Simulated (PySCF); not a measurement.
## Electronic structure of C6H10AlN in real space

```csv
atom,x (Å),y (Å),z (Å)
C,-2.4202,-0.9913,-0.3405
C,-1.2277,-0.1144,-0.1409
C,-1.3506,1.2680,-0.0024
C,-0.2200,2.0454,0.1858
C,1.0147,1.4200,0.2302
N,1.1308,0.1091,0.1035
Al,2.7684,-1.0224,0.1752
C,0.0549,-0.6381,-0.0734
H,-2.1208,-1.9655,-0.7164
H,-3.1187,-0.5355,-1.0387
H,-2.9402,-1.1332,0.6066
H,-2.3274,1.7281,-0.0444
H,-0.2939,3.1161,0.2926
H,1.9431,1.9556,0.3671
H,2.3865,-1.8603,1.4576
H,2.5875,-1.7747,-1.2020
H,3.8647,0.0984,0.2934
H,0.2603,-1.6989,-0.1651
```

Geometry: GFN2-xTB.

Level of theory: PySCF 2.14.0, PBE0/pcSseg-1, SCF density, gas phase, non-relativistic.

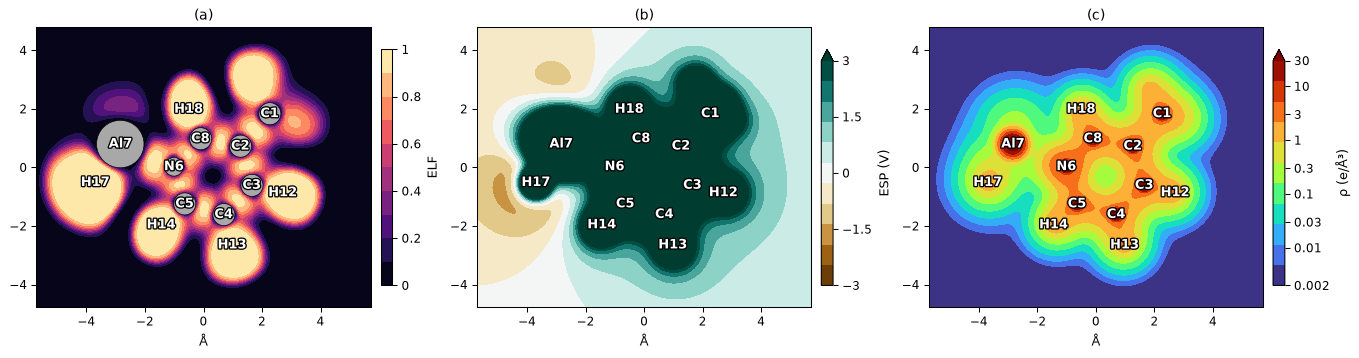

Figure 1. (a) ELF; (b) electrostatic potential; (c) total electron density on the plane of atoms C4, C3 and H12. Grey discs cover the atomic cores in the ELF map.

**Describe what can be read from this map.**

The section cuts through C, N, Al and H sites.
C–N (1.32 Å): ρ is about 2.5 e/Å³ halfway; the ELF peaks at about 0.90 between the atoms, as expected for a covalent bond.
C–C (1.38 Å): ρ at the midpoint is about 2.1 e/Å³; the ELF peaks at about 0.95 between the atoms: localised, covalent bonding.
Al–N (1.99 Å): ρ is about 0.53 e/Å³ halfway; the ELF peaks at about 0.95 in the valence shell of N, 0.7 Å from its nucleus, and is about 0.70 at the midpoint.
C–H (1.08 Å): ρ at the midpoint is about 2.1 e/Å³; the ELF climbs to about 1 towards the hydrogen, as it does in any bond to H; a covalent bond by its length.
C–C (1.49 Å): the density is about 1.7 e/Å³ at the midpoint; the ELF peaks at about 0.95 between the atoms (a covalent bond).
In this plane, outside the dense part of the molecule, the potential is most negative (−1.5 V) near H17.

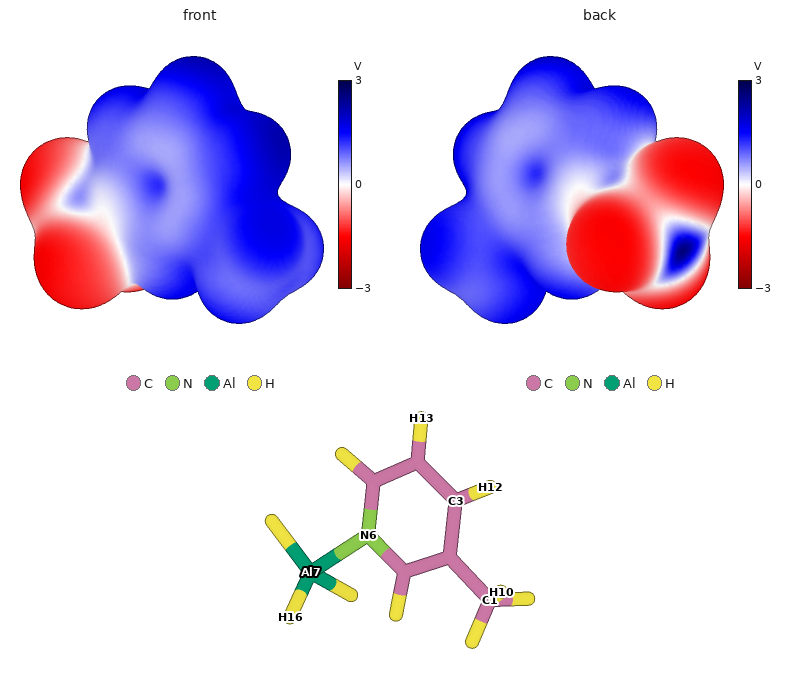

Figure 2. The molecular electrostatic potential painted on the density surface at 0.004 e/bohr³, seen from the front and from behind; the colour scale runs from red (negative) to blue (positive). The bare structure is drawn below in the same view.

**Describe the electrostatic potential map.**

The most negative region (about −1.5 V, or −35 kcal/mol for a unit charge) lies over H15, H16 and H17, the most positive (about +2.1 V, or +48 kcal/mol for a unit charge) over Al7 and H12.

**What dipole moment does the calculation give?**

Its dipole moment is 7.38 D.

A run of the PBE0/pcSseg-1 NMR shielding calculation behind this (18 atoms in its input) needed 41 s of wall time on one thread of Intel Xeon Platinum 8488C, with a peak memory of 0.85 GiB. The host was shared with other jobs, which can slow a run.
